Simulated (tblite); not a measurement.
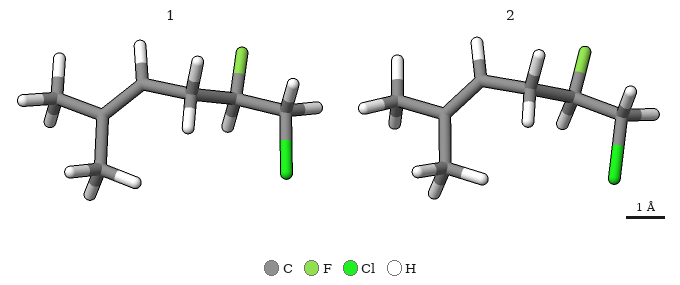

Two geometries of C7H12ClF, drawn at one scale. One is the start of a relaxation, the other its converged end. Style: stick. Shown at a tilt.

These are results of GFN2-xTB geometry optimisation, gas phase in tblite 0.8.0, not measurements. 

Which one is relaxed?

Answer. Structure 2 is the relaxed one. The Cl atom moves most after the best rigid fit: 0.37 Å. By element the largest moves are Cl 0.37 Å, H 0.22 Å, C 0.15 Å, F 0.08 Å. Some distances before and after: C–C 1.353 → 1.327 Å, C–C 1.515 → 1.500 Å, C–Cl 1.787 → 1.775 Å, C–C 1.489 → 1.501 Å. Bond angles that change, for instance: C–C–H 110.8° → 108.2°, H–C–H 107.6° → 109.9°, C–C–Cl 112.1° → 109.9°. The energy falls by 0.073 eV in 87 geometry steps. Cost: 0.56 s on 1 thread of Arm Neoverse V2, with other jobs on the host.
